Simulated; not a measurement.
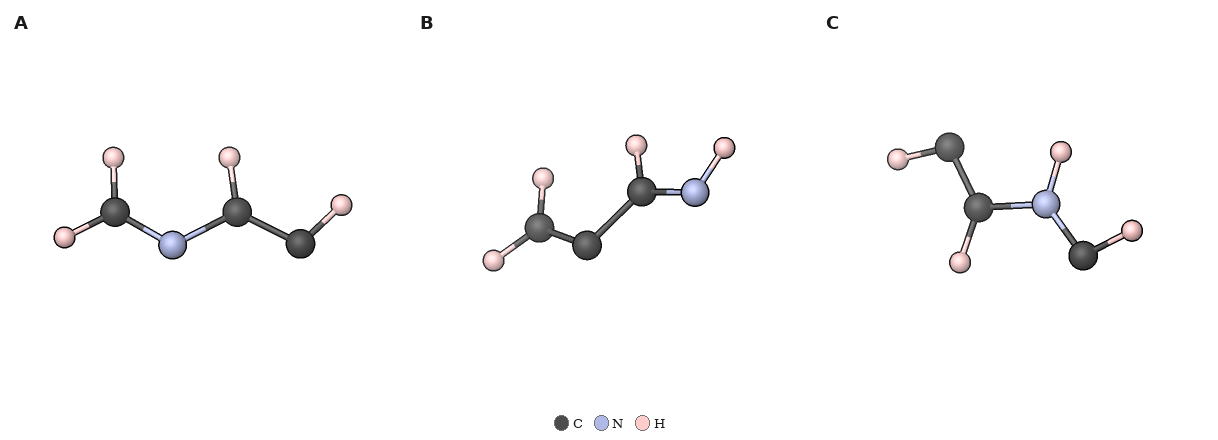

3 stationary structures of one formula. The species has charge −1 and is a spin singlet. Geometries: PBE0-D4/def2-TZVPD. Electronic energies: RHF-CCSD(T) (frozen core)/def2-TZVPPD, without zero-point energy. No frequency run is at hand to confirm each as a minimum. Each is one conformer, not always the lowest.

### Which is lowest in energy, and by how much?

B is lowest (Cs); A lies 0.501 eV above it (Cs), C lies 1.426 eV above it (Cs).

Timing: 3 timed runs behind this (CCSD(T)/def2-TZVPPD; inputs of 8 atoms) took 95 s to 1.8 min of wall time each, on 2 threads of Arm Neoverse V1. The hosts were shared, and the program was a development build.
